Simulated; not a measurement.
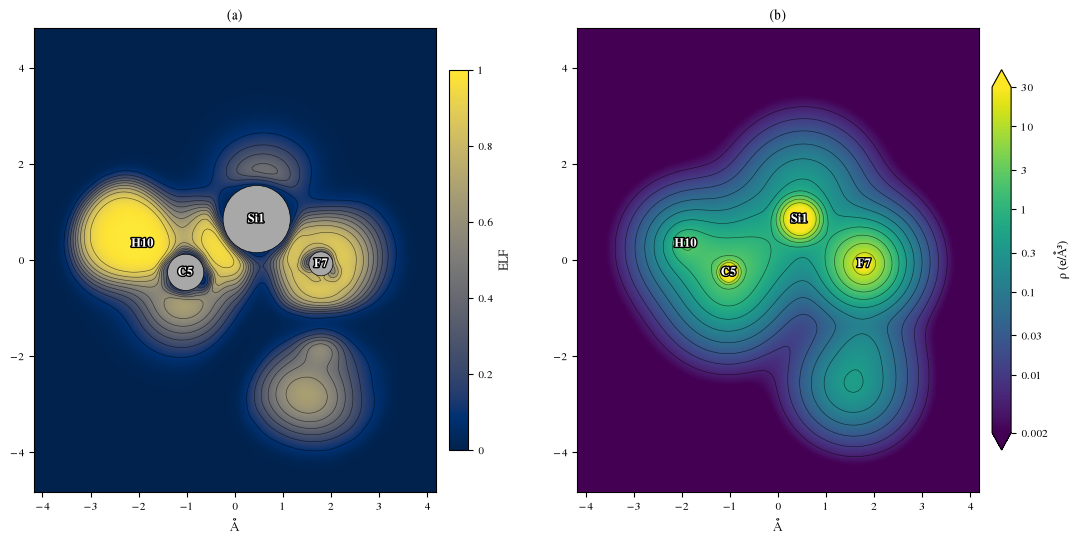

CH5FSi···H2···HF. (a) ELF; (b) total electron density on the plane of atoms C5, Si1 and F7. Grey discs cover the atomic cores in the ELF map.

The product side of a reaction path; geometry: PBE0-D4/def2-TZVP.

Level of theory: RKS PBE0-D4/def2-TZVPP.

```yaml
atoms:
  - { symbol: Si, position_ang: [-1.2942, -0.2683, -0.2699] }
  - { symbol: H, position_ang: [1.8867, -1.9320, 0.7317] }
  - { symbol: H, position_ang: [-1.1365, -1.7395, -0.3453] }
  - { symbol: H, position_ang: [-2.6900, 0.1185, -0.5849] }
  - { symbol: C, position_ang: [-0.0512, 0.6411, -1.2901] }
  - { symbol: H, position_ang: [0.4426, 0.7753, 1.8930] }
  - { symbol: F, position_ang: [-1.0658, 0.1333, 1.2908] }
  - { symbol: H, position_ang: [1.9743, -1.2893, 1.1030] }
  - { symbol: F, position_ang: [1.3177, 1.0751, 1.9940] }
  - { symbol: H, position_ang: [-0.1730, 0.3805, -2.3454] }
  - { symbol: H, position_ang: [-0.1765, 1.7216, -1.1895] }
  - { symbol: H, position_ang: [0.9660, 0.3837, -0.9874] }
```

What do the fields say about this system?

The plane passes through Si, C, F and H nuclei.
Si–F (1.63 Å): the density is about 1.1 e/Å³ at the midpoint; the ELF peaks at about 0.85 in the valence shell of F, 0.7 Å from its nucleus, and is about 0.50 at the midpoint.
C–Si (1.85 Å): ρ at the midpoint is about 1 e/Å³; the ELF peaks at about 0.95 between the atoms; a covalent bond.
C–H (1.09 Å): the density is about 2 e/Å³ at the midpoint; the ELF climbs to about 1 towards the hydrogen, as it does in any bond to H (a covalent bond by its length).
The ELF also peaks beside F7, away from the bonds: lone-pair regions.

The PBE0-D4/def2-TZVPP run behind this (12 atoms in its input) took 2.4 s of wall time on 4 threads of Arm Neoverse V1. Command: `dft run in.yaml --threads 4 --pin off --events-out ev --progress --plain --max-ram 9574MiB`. The host was shared, so the time is rough. The program was a development build.
